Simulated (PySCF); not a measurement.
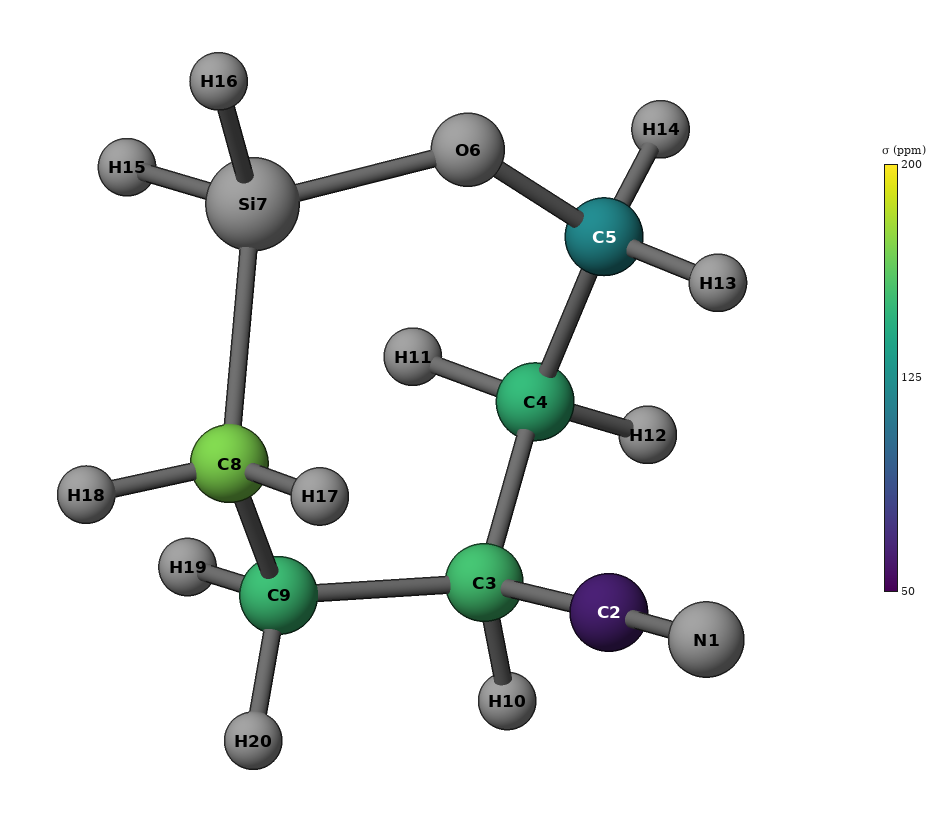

Atoms are coloured by their isotropic NMR shieldings (C only, the others grey). The computed structure is the end point of a GFN2-xTB optimisation. No frequency run is at hand to confirm it as a minimum. Level of theory: GIAO PBE0/pcSseg-1 NMR shielding, non-relativistic, gas phase (PySCF 2.14.0).

Which C atom is the most shielded (lowest chemical shift)?

Answer. C8 (171.2 ppm).

Which C atom is the least shielded (highest chemical shift)?

Answer. C2 (63.0 ppm).

How wide is the range of C shifts?

Answer. 108.2 ppm.

Give the isotropic NMR shieldings of the C atoms atom by atom.

```tsv
atom	σ (ppm)
C2	63.0
C3	155.0
C4	149.9
C5	120.8
C8	171.2
C9	153.0
```

The geometry is semi-empirical. Around Si such bond lengths and angles can be off by a tenth of an ångström or more and by several degrees, and values that hang on the shape move with them.

Run time: the PBE0/pcSseg-1 NMR shielding run behind this (20 atoms in its input) needed 2.8 min of wall time on one thread of Intel Xeon at 2.5 GHz, with a peak memory of 1 GiB. The host was shared with other jobs, which can slow a run.
